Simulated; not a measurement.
## Electronic structure of BClH2O···H (doublet) in real space

Input

```
crystal:
  periodic: [false, false, false]
  atoms:
    - { symbol: B, position_ang: [-0.07396, -0.06996, -0.160145] }
    - { symbol: Cl, position_ang: [0.013055, -0.276326, 1.653463] }
    - { symbol: O, position_ang: [0.995678, -0.328656, -0.918388] }
    - { symbol: H, position_ang: [1.764591, -0.621418, -0.408341] }
    - { symbol: H, position_ang: [-1.096051, 0.299803, -0.644368] }
    - { symbol: H, position_ang: [0.108187, 0.044657, 4.207879] }
magnetization:
  spin_polarized: true
  initial_magnetization: 1
basis:
  gaussian: { orbitals: "6-31G*" }
hamiltonian:
  xc: pbe0
  dispersion: d4
relax:
  f_tol: 0.03
  max_steps: 50
output:
  orbitals: {}
```

Launched as:

```sh
dft run input.yaml --threads 2 --pin off --max-ram 3072MiB --backend cpu --events-out ev --progress --plain --runs-dir out
```

The fields are those of the run's last geometry, not of the input's.

Theory: UKS PBE0-D4/6-31G* in the program.

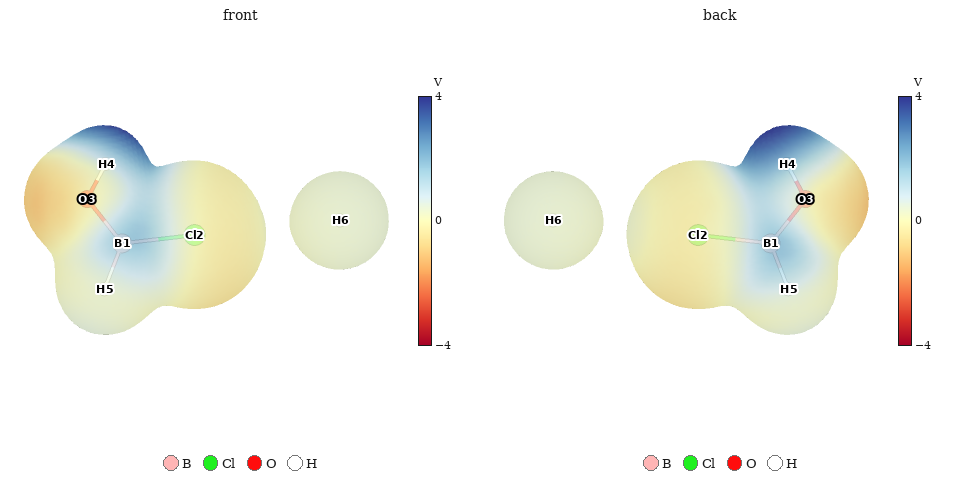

Figure 1. The molecular electrostatic potential painted on the density surface at 0.004 e/bohr³, seen from the front and from behind; red is negative and blue positive.

> Describe the electrostatic potential map.

The most negative region (about −1.1 V, or −25 kcal/mol for a unit charge) lies over O3, the most positive (about +3.8 V, or +88 kcal/mol for a unit charge) over H4. O3 is a likely acceptor of a hydrogen bond.

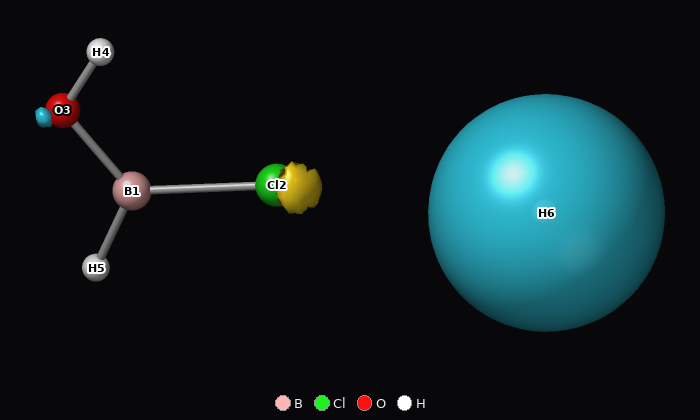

Figure 2. The HOMO (α) at ±0.1 Å⁻³ᐟ² (yellow and cyan are the two phases), seen at a tilt.

> What is the character of this orbital?

It lies mainly on H6 (about 95 %). Its energy is −8.85 eV.

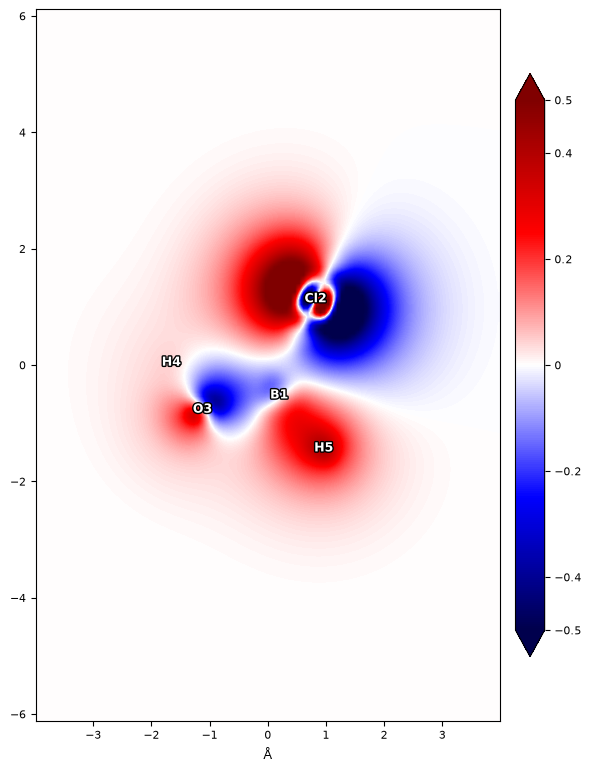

Figure 3. The HOMO (β) on the plane of atoms Cl2, B1 and O3 (values in Å⁻³ᐟ²; the overall sign is arbitrary).

> What is the character of this orbital?

Its weight (Hirshfeld) is mainly on Cl2 (about 80 %), B1 (about 10 %) and H5 (about 5 %); largely a lone pair of Cl2. Its energy is −9.05 eV.

Timing: a run of the PBE0-D4/6-31G* relaxation behind this (6 atoms in its input) took 7.1 s of wall time on 2 threads of Intel Xeon 6975P-C (Granite Rapids), with a peak memory of 0.17 GiB. The host was shared with other jobs. The program was a development build.
